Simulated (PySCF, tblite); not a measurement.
# Si3NH9: changes of charge, electronic excitations, EPR parameters, part 2 of 4

tblite 0.8.0 and PySCF 2.14.0. Atoms count from 0. Earlier steps stand in the parts before.

### Step 10. Geometry optimisation at PBE0-D3(BJ)/def2-SVP

This step treats Si₃NH₉+ (doublet), labelled `[SiH3][N+]([SiH3])[SiH3]` (the label fixes atoms and charge, not where charge and spin sit).

The job: settings as JSON, then the geometry in Å.

```
{"job": {"xc": "PBE0", "basis": "def2-SVP", "d3": "d3bj", "grid": 1, "kind": "geom"}, "charge": 1, "multiplicity": 2}
Si     0.385666     1.650559    -0.456555
N      0.000046     0.000453     0.076865
Si    -1.666168    -0.417343     0.530253
Si     1.280003    -1.228541     0.164400
H     -0.499274     1.844277    -1.610311
H     -0.037397     2.480087     0.676396
H      1.809932     1.681026    -0.754594
H     -2.466999     0.787844     0.372413
H     -1.997406    -1.513424    -0.386275
H     -1.530108    -0.905383     1.906588
H      0.648080    -2.473125     0.577469
H      1.849607    -1.226784    -1.186622
H      2.220705    -0.654488     1.133480
```

Log:

```text
step   0  E = -927.60187681  max force = 0.012033
step   1  E = -927.60704721  max force = 0.002885
step   2  E = -927.60710126  max force = 0.000169
step   3  E = -927.60710415  max force = 0.000054
optimisation converged
```

Run time: 28 s. Hardware: 1 thread of Arm Neoverse V1, shared host; peak memory 0.49 GiB.

The steps of the relaxation:

| step | energy from step 0 (eV) | largest force component (eV/Å) |
| --- | --- | --- |
| 0 | 0.0000 | 0.6188 |
| 1 | -0.1407 | 0.1484 |
| 2 | -0.1422 | 0.0087 |
| 3 | -0.1422 | 0.0028 |

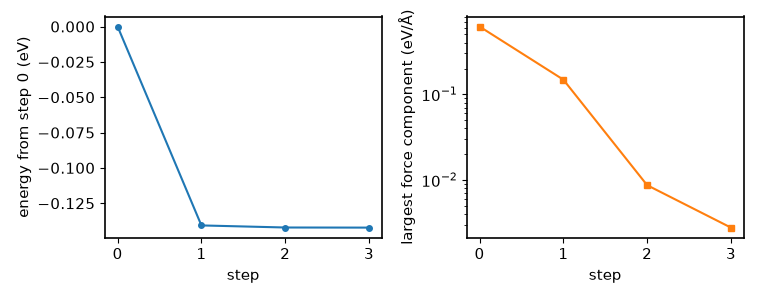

Energy and force, step by step.

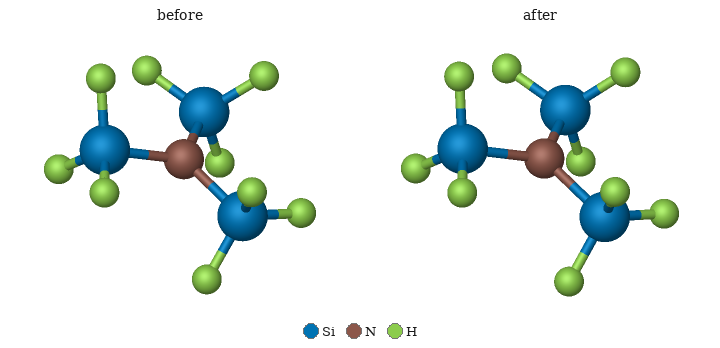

The geometry before (left) and after (right).

Distances of close pairs at the start and the end, largest changes first:

```csv
bond,before (Å),after (Å),change (Å)
Si0–N1,1.777,1.832,+0.055
N1–Si2,1.777,1.832,+0.055
N1–Si3,1.777,1.832,+0.055
Si0–H6,1.455,1.481,+0.026
Si2–H7,1.456,1.481,+0.026
Si3–H10,1.456,1.481,+0.026
Si0–H5,1.467,1.488,+0.022
Si2–H8,1.467,1.488,+0.022
```

The final coordinates are the input of the step that follows.

```csv
at the end point,value
"rotational constants (GHz, main isotopes)","2.858, 2.856, 1.507"
⟨S²⟩,0.756
```

### Step 11. Harmonic vibrations (Si₃NH₉+ (doublet), [SiH3][N+]([SiH3])[SiH3]): PBE0-D3(BJ)/def2-SVP

The job: settings as JSON, then the geometry in Å.

```
{"job": {"xc": "PBE0", "basis": "def2-SVP", "d3": "d3bj", "grid": 2, "kind": "hessian"}, "charge": 1, "multiplicity": 2}
Si     0.391027     1.704451    -0.467996
N     -0.001058     0.000753     0.079123
Si    -1.718425    -0.440144     0.539683
Si     1.324595    -1.260355     0.168580
H     -0.484653     1.896017    -1.656310
H     -0.027733     2.547018     0.685175
H      1.843369     1.731611    -0.759081
H     -2.527702     0.790182     0.378600
H     -2.060951    -1.536629    -0.406842
H     -1.591320    -0.922032     1.942087
H      0.679848    -2.522351     0.600270
H      1.882404    -1.285233    -1.210628
H      2.279128    -0.683741     1.154996
```

Log:

```text
coarse grid: 11520 points
cycle   1  E = -927.4743445816  dE =  4.747e-06  |g| = 1.591e-01  |ddm| = 2.223e+00
cycle   2  E = -927.4908095011  dE = -1.646e-02  |g| = 8.208e-02  |ddm| = 4.036e-01
cycle   3  E = -927.4960726373  dE = -5.263e-03  |g| = 1.945e-02  |ddm| = 1.524e-01
cycle   4  E = -927.4962955576  dE = -2.229e-04  |g| = 1.967e-02  |ddm| = 4.505e-02
cycle   5  E = -927.4965430453  dE = -2.475e-04  |g| = 4.402e-03  |ddm| = 1.871e-02
cycle   6  E = -927.4965604312  dE = -1.739e-05  |g| = 1.052e-03  |ddm| = 6.988e-03
cycle   7  E = -927.4965616888  dE = -1.258e-06  |g| = 1.631e-04  |ddm| = 2.374e-03
final grid: 95120 points
cycle   8  E = -927.6070539757  dE = -4.529e-06  |g| = 2.057e-03  |ddm| = 9.482e-03
cycle   9  E = -927.6070496553  dE =  4.320e-06  |g| = 3.610e-03  |ddm| = 4.316e-03
cycle  10  E = -927.6070561620  dE = -6.507e-06  |g| = 5.316e-05  |ddm| = 2.792e-03
cycle  11  E = -927.6070561649  dE = -2.889e-09  |g| = 2.942e-05  |ddm| = 1.441e-04
cycle  12  E = -927.6070561657  dE = -8.301e-10  |g| = 5.381e-06  |ddm| = 5.407e-05
cycle  13  E = -927.6070561658  dE = -6.685e-11  |g| = 1.807e-06  |ddm| = 1.709e-05
converged SCF energy = -927.6070561658

mode    cm-1
  1      62.2
  2      62.9
  3     123.7
  4     160.6
  5     161.0
  6     220.7
  7     390.6
  8     552.0
  9     552.1
 10     604.4
 11     604.6
 12     614.4
 13     704.8
 14     824.7
 15     824.8
 16     864.6
 17     891.0
 18     891.1
 19     902.2
 20     902.3
 21     907.9
 22     908.0
 23     911.8
 24     934.4
 25    2248.3
 26    2248.6
 27    2250.7
 28    2264.7
 29    2264.9
 30    2265.7
 31    2312.9
 32    2314.9
 33    2315.1
ZPE 209.722  H(298)-E 235.361  G(298)-E 121.654 kJ/mol  S 381.38 J/(mol K)
```

Wall time 7 min (1 thread of Arm Neoverse V1, shared host); peak memory 1.8 GiB.

Zero-point energy 209.72 kJ/mol (xTB gave 194.84).

### Step 12. Single point (Si₃NH₉): wB97X-D3(BJ)/ma-def2-TZVP

Geometry: PBE0-D3(BJ)/def2-SVP, that of another charge or spin state.

Settings changed since step 11:

```diff
@@ -1,2 +1,2 @@
-{"job": {"xc": "PBE0", "basis": "def2-SVP", "d3": "d3bj", "grid": 2, "kind": "hessian"}, "charge": 1, "multiplicity": 2}
+{"job": {"kind": "sp", "xc": "wB97X", "basis": "ma-def2-TZVP", "d3": "d3bj", "grid": 2}, "charge": 0, "multiplicity": 1}
 Si     0.391027     1.704451    -0.467996
```

Log:

```text
coarse grid: 11520 points
cycle   1  E = -928.7774017496  dE = -3.731e-01  |g| = 5.017e-01  |ddm| = 2.512e+00
cycle   2  E = -928.7795998352  dE = -2.198e-03  |g| = 5.350e-01  |ddm| = 5.521e-01
cycle   3  E = -928.8390583729  dE = -5.946e-02  |g| = 5.853e-02  |ddm| = 2.948e-01
cycle   4  E = -928.8400484739  dE = -9.901e-04  |g| = 1.729e-02  |ddm| = 6.412e-02
cycle   5  E = -928.8401116443  dE = -6.317e-05  |g| = 2.468e-03  |ddm| = 1.695e-02
cycle   6  E = -928.8401146551  dE = -3.011e-06  |g| = 4.202e-04  |ddm| = 4.877e-03
final grid: 95120 points
cycle   7  E = -928.8369594390  dE = -1.439e-05  |g| = 1.586e-03  |ddm| = 1.303e-02
cycle   8  E = -928.8369596902  dE = -2.512e-07  |g| = 9.977e-04  |ddm| = 2.026e-03
cycle   9  E = -928.8369598509  dE = -1.607e-07  |g| = 3.963e-04  |ddm| = 7.168e-04
cycle  10  E = -928.8369598880  dE = -3.711e-08  |g| = 7.192e-05  |ddm| = 3.070e-04
cycle  11  E = -928.8369598899  dE = -1.887e-09  |g| = 1.098e-05  |ddm| = 1.422e-04
converged SCF energy = -928.8369598899
```

Wall time 11 s (1 thread of Arm Neoverse V1, shared host); peak memory 0.78 GiB.

### Step 13. Single point (Si₃NH₉+ (doublet), [SiH3][N+]([SiH3])[SiH3]): wB97X-D3(BJ)/ma-def2-TZVP

Geometry: PBE0-D3(BJ)/def2-SVP.

Settings changed since step 12:

```diff
@@ -1,2 +1,2 @@
-{"job": {"kind": "sp", "xc": "wB97X", "basis": "ma-def2-TZVP", "d3": "d3bj", "grid": 2}, "charge": 0, "multiplicity": 1}
+{"job": {"kind": "sp", "xc": "wB97X", "basis": "ma-def2-TZVP", "d3": "d3bj", "grid": 2}, "charge": 1, "multiplicity": 2}
 Si     0.391027     1.704451    -0.467996
```

Log:

```text
final grid: 95120 points
cycle   1  E = -928.4399215135  dE =  5.304e-03  |g| = 4.189e-01  |ddm| = 4.732e-01
cycle   2  E = -928.4200730522  dE =  1.985e-02  |g| = 4.643e-01  |ddm| = 4.213e-01
cycle   3  E = -928.5183670193  dE = -9.829e-02  |g| = 1.884e-02  |ddm| = 2.361e-01
cycle   4  E = -928.5192621314  dE = -8.951e-04  |g| = 1.017e-02  |ddm| = 2.927e-02
cycle   5  E = -928.5195044900  dE = -2.424e-04  |g| = 4.799e-03  |ddm| = 1.410e-02
cycle   6  E = -928.5195890805  dE = -8.459e-05  |g| = 1.037e-03  |ddm| = 1.237e-02
cycle   7  E = -928.5195923026  dE = -3.222e-06  |g| = 3.422e-04  |ddm| = 2.460e-03
cycle   8  E = -928.5195925733  dE = -2.707e-07  |g| = 1.007e-04  |ddm| = 8.376e-04
cycle   9  E = -928.5195925963  dE = -2.298e-08  |g| = 2.839e-05  |ddm| = 3.262e-04
cycle  10  E = -928.5195925974  dE = -1.082e-09  |g| = 7.174e-06  |ddm| = 6.237e-05
converged SCF energy = -928.5195925974
```

It took 22 s on 1 thread of Arm Neoverse V1, shared host; peak memory 0.81 GiB.

### Step 14. Changes of charge: wB97X-D3(BJ)/ma-def2-TZVP

This step combines the energies above: geometries from PBE0-D3(BJ)/def2-SVP, zero-point and thermal terms from PBE0-D3(BJ)/def2-SVP.

The job: settings as JSON, then the geometry in Å.

```
{"job": {"kind": "rx", "dirs": [1], "geom": {"xc": "PBE0", "basis": "def2-SVP", "d3": "d3bj", "grid": 1}, "hess": 1, "level": {"xc": "wB97X", "basis": "ma-def2-TZVP", "d3": "d3bj"}}, "charge": 0, "multiplicity": 1}
Si     0.322796     1.642089    -0.438982
N     -0.000113    -0.002685     0.077354
Si    -1.627892    -0.467797     0.534007
Si     1.305758    -1.170759     0.152726
H     -0.467399     1.999477    -1.655882
H     -0.003105     2.630315     0.633531
H      1.780734     1.725086    -0.756551
H     -2.487871     0.745492     0.385162
H     -2.157128    -1.555753    -0.342705
H     -1.686337    -0.941337     1.950151
H      0.709441    -2.475169     0.572413
H      1.967518    -1.336209    -1.176512
H      2.349063    -0.768564     1.144249
```

Output (the driver's rows laid out field by field):

```text
ionisation and electron attachment, wB97X-D3(BJ)/ma-def2-TZVP // PBE0-D3(BJ)/def2-SVP

row 1
  change                  oxidation
  charge                  1
  multiplicity            2
  vertical_ev             9.7191
  vertical_s2             0.758
  formula                 H9NSi3
  smiles                  [SiH3][N+]([SiH3])[SiH3]
  kept                    yes
  pieces                  1
  adiabatic_electronic_ev 9.2934
  adiabatic_ev            9.2347
  free_energy_ev          9.2141
  s2                      0.756
  bonds_moved             1 2 1.753 1.832; 1 3 1.754 1.832; 0 1 1.754 1.832; 2 7 1.495 1.481
  spin_on                 1 N 0.894
  charge_moved            1 N 0.441
  vertical_back_ev        8.636
  relaxation_parent_ev    0.6574
  relaxation_ion_ev       0.4256
  reorganisation_ev       1.083
```

Run time: 13 min. Hardware: 1 thread of Arm Neoverse V1, shared host; peak memory 0.81 GiB.

Energy taken up on oxidation, or given off on reduction (eV; adiabatic with zero-point energy):

```
                    change                   product  vertical  adiabatic  free energy  reorganisation  ⟨S²⟩
oxidation (multiplicity 2)  [SiH3][N+]([SiH3])[SiH3]      9.72       9.23         9.21            1.08  0.76
```

On oxidation to multiplicity 2 charge changes most on N1 (+0.44 e); the spin sits on N1 (0.89); the bond N1–Si2 goes from 1.753 to 1.832 Å.

### Step 15. Electronic excitations: TDDFT PBE0/def2-SVPD

Settings changed since step 14:

```diff
@@ -1,2 +1,2 @@
-{"job": {"kind": "rx", "dirs": [1], "geom": {"xc": "PBE0", "basis": "def2-SVP", "d3": "d3bj", "grid": 1}, "hess": 1, "level": {"xc": "wB97X", "basis": "ma-def2-TZVP", "d3": "d3bj"}}, "charge": 0, "multiplicity": 1}
+{"job": {"kind": "uv", "xc": "PBE0", "basis": "def2-SVPD", "nstates": 6, "ntriplets": 0}, "charge": 0, "multiplicity": 1}
 Si     0.322796     1.642089    -0.438982
```

Method: TDDFT PBE0/def2-SVPD, vertical, gas phase, core orbitals frozen in the response.

Log:

```text
coarse grid: 11520 points
cycle   1  E = -927.7854500624  dE = -1.350e-01  |g| = 4.154e-01  |ddm| = 3.894e+00
cycle   2  E = -927.7263809035  dE =  5.907e-02  |g| = 6.440e-01  |ddm| = 1.181e+00
cycle   3  E = -927.8213248929  dE = -9.494e-02  |g| = 5.777e-02  |ddm| = 7.214e-01
cycle   4  E = -927.8222640171  dE = -9.391e-04  |g| = 1.111e-02  |ddm| = 1.296e-01
cycle   5  E = -927.8223099210  dE = -4.590e-05  |g| = 7.515e-04  |ddm| = 2.391e-02
cycle   6  E = -927.8223101714  dE = -2.504e-07  |g| = 6.847e-05  |ddm| = 2.652e-03
final grid: 95120 points
cycle   7  E = -927.9326450383  dE = -5.266e-06  |g| = 4.272e-03  |ddm| = 4.324e-02
cycle   8  E = -927.9326368451  dE =  8.193e-06  |g| = 7.386e-03  |ddm| = 1.207e-02
cycle   9  E = -927.9326491997  dE = -1.235e-05  |g| = 9.728e-05  |ddm| = 7.587e-03
cycle  10  E = -927.9326492029  dE = -3.199e-09  |g| = 3.970e-05  |ddm| = 3.077e-04
cycle  11  E = -927.9326492035  dE = -6.021e-10  |g| = 3.381e-06  |ddm| = 9.749e-05
converged SCF energy = -927.9326492035

Static polarisability (au): isotropic 88.785, principal 77.957 94.189 94.207

Singlet excitations
state   eV       nm        f      main configurations
  1   5.8255    212.8   0.00131   H->L 0.99
  2   6.9821    177.6   0.07276   H->L+1 0.93
  3   7.2368    171.3   0.00161   H->L+2 0.93
  4   7.3379    169.0   0.00788   H->L+3 0.85, H->L+5 0.10
  5   7.3626    168.4   0.00040   H->L+4 0.93
  6   7.4011    167.5   0.02805   H->L+6 0.89, H->L+5 0.09
```

It took 13 s on 1 thread of Arm Neoverse V1, shared host; peak memory 0.78 GiB.

The orbitals next to the gap, with their largest atomic shares:

| orbital | eV | atoms |
| --- | --- | --- |
| HOMO−3 | -9.63 | N1 18 %, Si0 17 %, Si2 15 % |
| HOMO−2 | -9.62 | Si3 19 %, H10 19 %, N1 18 % |
| HOMO−1 | -9.40 | Si0 16 %, Si2 15 %, Si3 15 % |
| HOMO | -7.58 | N1 48 %, Si3 8 %, Si0 8 % |
| LUMO | -0.40 | Si2 16 %, Si3 16 %, Si0 16 % |
| LUMO+1 | 0.44 | Si0 19 %, Si3 19 %, Si2 19 % |
| LUMO+2 | 0.91 | Si2 20 %, Si0 19 %, Si3 19 % |

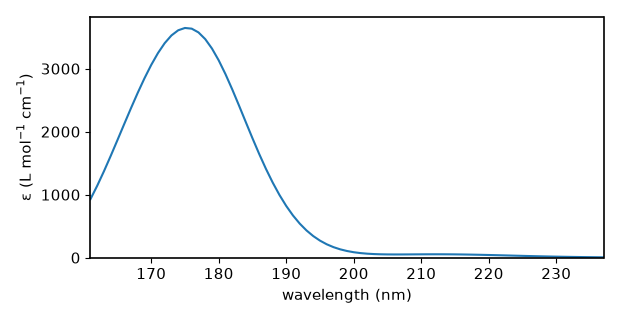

Absorption spectrum: each of the 6 states is a Gaussian band of 0.4 eV half-width at 1/e. Beyond the last state computed it falls off for lack of states.

Ground-state properties from the same run:

```
           property  computed
  dipole moment (D)      0.01
polarisability (Å³)     13.16
 HOMO–LUMO gap (eV)      7.18
      −ε(HOMO) (eV)      7.58
```

### Step 16. EPR parameters (Si3NH9+ (doublet), [SiH3][N+]([SiH3])[SiH3]): UKS B3LYP, pcH-1 on H N Si

The job: settings as JSON, then the geometry in Å.

```
{"job": {"kind": "epr", "basis": "pcH-1"}, "charge": 1, "multiplicity": 2}
Si     0.391027     1.704451    -0.467996
N     -0.001058     0.000753     0.079123
Si    -1.718425    -0.440144     0.539683
Si     1.324595    -1.260355     0.168580
H     -0.484653     1.896017    -1.656310
H     -0.027733     2.547018     0.685175
H      1.843369     1.731611    -0.759081
H     -2.527702     0.790182     0.378600
H     -2.060951    -1.536629    -0.406842
H     -1.591320    -0.922032     1.942087
H      0.679848    -2.522351     0.600270
H      1.882404    -1.285233    -1.210628
H      2.279128    -0.683741     1.154996
```

Method: UKS B3LYP, pcH-1 on H N Si, non-relativistic, mean-field spin-orbit, GIAO.

Log:

```text
UKS, coarse grid
  cycle   1  E = -928.38682676  |g| = 2.44e-01
  cycle   2  E = -928.39975937  |g| = 1.78e-01
  cycle   3  E = -928.40886286  |g| = 4.69e-02
  cycle   4  E = -928.40955663  |g| = 3.25e-02
  cycle   5  E = -928.41009648  |g| = 2.41e-03
  cycle   6  E = -928.41010790  |g| = 8.41e-04
  cycle   7  E = -928.41010921  |g| = 1.53e-04
UKS, final grid
  cycle   1  E = -928.41007739  |g| = 1.06e-04
  cycle   2  E = -928.41007738  |g| = 1.62e-04
  cycle   3  E = -928.41007740  |g| = 2.85e-05
  cycle   4  E = -928.41007740  |g| = 1.23e-05
E = -928.41007740 Eh   <S^2> = 0.7553 (exact 0.7500)
g shifts (ppm)      1          2          3
  rmc          -178       -178       -178
  gc             -2         48         48
  oz_so         -14       4271       4273
  total        -194       4140       4142
hyperfine (MHz)  atom isotope    a_iso     a_fc   dipolar eigenvalues
    0  29Si      41.04      41.14     -1.21     -0.36      1.57
    1   14N      30.50      30.36    -36.31    -36.31     72.62
    2  29Si      41.01      41.11     -1.21     -0.36      1.57
    3  29Si      41.04      41.14     -1.21     -0.36      1.57
    4    1H     107.31     107.31     -3.62     -1.27      4.89
    5    1H     105.01     105.01     -3.60     -1.30      4.89
    6    1H      -3.94      -3.94     -2.78     -2.35      5.14
    7    1H      -3.92      -3.93     -2.78     -2.36      5.14
    8    1H     107.34     107.34     -3.61     -1.27      4.88
    9    1H     104.69     104.69     -3.60     -1.30      4.90
   10    1H      -3.80      -3.81     -2.78     -2.35      5.14
   11    1H     101.33     101.33     -3.57     -1.35      4.91
   12    1H     110.91     110.91     -3.65     -1.22      4.87
```

It took 43 s on 1 thread of Arm Neoverse V1, shared host; peak memory 0.74 GiB.

Principal g values 2.00212, 2.00646, 2.00646; g(iso) = 2.00502, against 2.00232 for a free electron.

Hyperfine couplings; where a row names several nuclei, a(iso) is their mean (it holds for fast rotation or exchange) and the dipolar term the largest among them:

```csv
nuclei,isotope,a(iso) (MHz),"a(iso) (G, at g = 2.0023)",largest dipolar term (MHz)
"H4, H5, H6, H7, H8 and 4 more",1H,69.4,24.8,5.1
"Si0, Si2, Si3",29Si,41.0,14.6,1.6
N1,14N,30.5,10.9,72.6
```

Mulliken spin populations:

Si0 -0.05; N1 0.82; Si2 -0.05; Si3 -0.05; H4 0.06; H5 0.05; H6 0.00; H7 0.00; H8 0.06; H9 0.05; H10 0.00; H11 0.05; H12 0.06

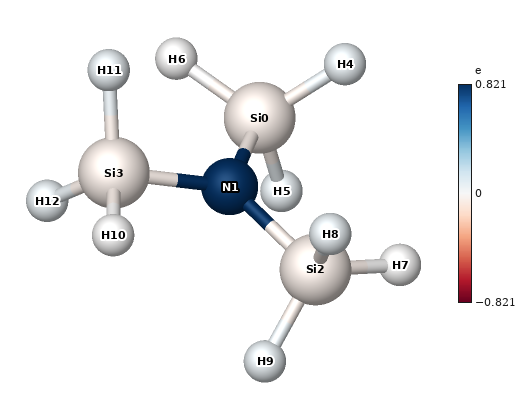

Mulliken spin populations, as colours on the atoms.

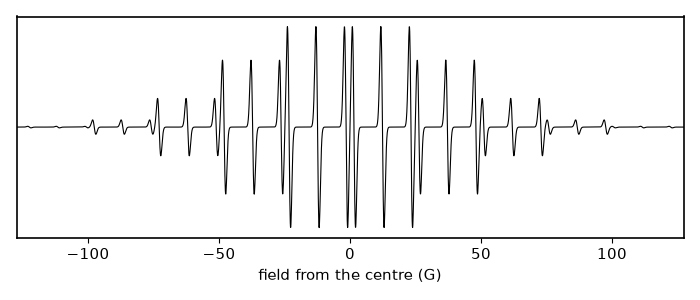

First-order isotropic spectrum (first derivative, main isotopes with spin only, couplings over 0.8 MHz, Gaussian width 0.6 G; couplings of the frozen geometry, rotation of groups not averaged beyond the rows shown).

### Step 17. Spectra of the species

The job: settings as JSON, then the geometry in Å.

```
{"job": {"kind": "rx", "dirs": [1], "geom": {"xc": "PBE0", "basis": "def2-SVP", "d3": "d3bj", "grid": 1}, "hess": 1, "level": {"xc": "wB97X", "basis": "ma-def2-TZVP", "d3": "d3bj"}, "spectra": true}, "charge": 0, "multiplicity": 1}
Si     0.322796     1.642089    -0.438982
N     -0.000113    -0.002685     0.077354
Si    -1.627892    -0.467797     0.534007
Si     1.305758    -1.170759     0.152726
H     -0.467399     1.999477    -1.655882
H     -0.003105     2.630315     0.633531
H      1.780734     1.725086    -0.756551
H     -2.487871     0.745492     0.385162
H     -2.157128    -1.555753    -0.342705
H     -1.686337    -0.941337     1.950151
H      0.709441    -2.475169     0.572413
H      1.967518    -1.336209    -1.176512
H      2.349063    -0.768564     1.144249
```

Log:

```text
uv [SiH3]N([SiH3])[SiH3] +0: TDDFT PBE0/def2-SVPD, vertical, gas phase, core orbitals frozen in the response
epr [SiH3][N+]([SiH3])[SiH3] +1: UKS B3LYP, pcH-1 on H N Si, non-relativistic, mean-field spin-orbit, GIAO
```

Run time: 56 s. Hardware: 1 thread of Arm Neoverse V1, shared host; peak memory 0.74 GiB.

This step only lists the spectra that were run on the species above.

### Step 18. Single point (Si₃NH₉): CAM-B3LYP-D3(BJ)/6-31G

Geometry: PBE0-D3(BJ)/def2-SVP.

Settings changed since step 17:

```diff
@@ -1,2 +1,2 @@
-{"job": {"kind": "rx", "dirs": [1], "geom": {"xc": "PBE0", "basis": "def2-SVP", "d3": "d3bj", "grid": 1}, "hess": 1, "level": {"xc": "wB97X", "basis": "ma-def2-TZVP", "d3": "d3bj"}, "spectra": true}, "charge": 0, "multiplicity": 1}
+{"job": {"kind": "sp", "xc": "CAM-B3LYP", "basis": "6-31G", "d3": "d3bj", "grid": 2}, "charge": 0, "multiplicity": 1}
 Si     0.322796     1.642089    -0.438982
```

Log:

```text
coarse grid: 11520 points
cycle   1  E = -928.4890771655  dE =  1.496e-03  |g| = 4.479e-01  |ddm| = 3.025e+00
cycle   2  E = -928.4661486693  dE =  2.293e-02  |g| = 5.669e-01  |ddm| = 8.414e-01
cycle   3  E = -928.5373487400  dE = -7.120e-02  |g| = 4.393e-02  |ddm| = 5.042e-01
cycle   4  E = -928.5379561242  dE = -6.074e-04  |g| = 8.417e-03  |ddm| = 7.761e-02
cycle   5  E = -928.5379856520  dE = -2.953e-05  |g| = 2.701e-04  |ddm| = 1.945e-02
cycle   6  E = -928.5379857060  dE = -5.400e-08  |g| = 4.099e-05  |ddm| = 1.038e-03
final grid: 95120 points
cycle   7  E = -928.4741004734  dE = -1.648e-06  |g| = 1.658e-03  |ddm| = 6.464e-03
cycle   8  E = -928.4740999342  dE =  5.391e-07  |g| = 2.359e-03  |ddm| = 3.708e-03
cycle   9  E = -928.4741011711  dE = -1.237e-06  |g| = 6.266e-05  |ddm| = 1.971e-03
cycle  10  E = -928.4741011730  dE = -1.943e-09  |g| = 1.882e-05  |ddm| = 1.773e-04
converged SCF energy = -928.4741011730
```

Wall time 2.3 s (1 thread of Arm Neoverse V1, shared host); peak memory 0.6 GiB.

### Step 19. Single point (Si3NH9+ (doublet)): CAM-B3LYP-D3(BJ)/6-31G

Geometry: PBE0-D3(BJ)/def2-SVP, that of another charge or spin state.

Settings changed since step 18:

```diff
@@ -1,2 +1,2 @@
-{"job": {"kind": "sp", "xc": "CAM-B3LYP", "basis": "6-31G", "d3": "d3bj", "grid": 2}, "charge": 0, "multiplicity": 1}
+{"job": {"kind": "sp", "xc": "CAM-B3LYP", "basis": "6-31G", "d3": "d3bj", "grid": 2}, "charge": 1, "multiplicity": 2}
 Si     0.322796     1.642089    -0.438982
```

Log:

```text
final grid: 95120 points
cycle   1  E = -928.0313929693  dE =  4.984e-02  |g| = 4.779e-01  |ddm| = 7.450e-01
cycle   2  E = -927.9197831199  dE =  1.116e-01  |g| = 6.673e-01  |ddm| = 9.317e-01
cycle   3  E = -928.1418643172  dE = -2.221e-01  |g| = 1.570e-02  |ddm| = 5.862e-01
cycle   4  E = -928.1424944904  dE = -6.302e-04  |g| = 9.071e-03  |ddm| = 4.493e-02
cycle   5  E = -928.1426442525  dE = -1.498e-04  |g| = 4.408e-03  |ddm| = 1.936e-02
cycle   6  E = -928.1426857004  dE = -4.145e-05  |g| = 6.408e-04  |ddm| = 1.667e-02
cycle   7  E = -928.1426866400  dE = -9.396e-07  |g| = 3.496e-04  |ddm| = 2.111e-03
cycle   8  E = -928.1426869076  dE = -2.675e-07  |g| = 5.254e-05  |ddm| = 1.419e-03
cycle   9  E = -928.1426869159  dE = -8.342e-09  |g| = 1.056e-05  |ddm| = 2.793e-04
converged SCF energy = -928.1426869159
```

Run time: 4.8 s. Hardware: 1 thread of Arm Neoverse V1, shared host; peak memory 0.6 GiB.

(Part 2 of 4 ends here.)
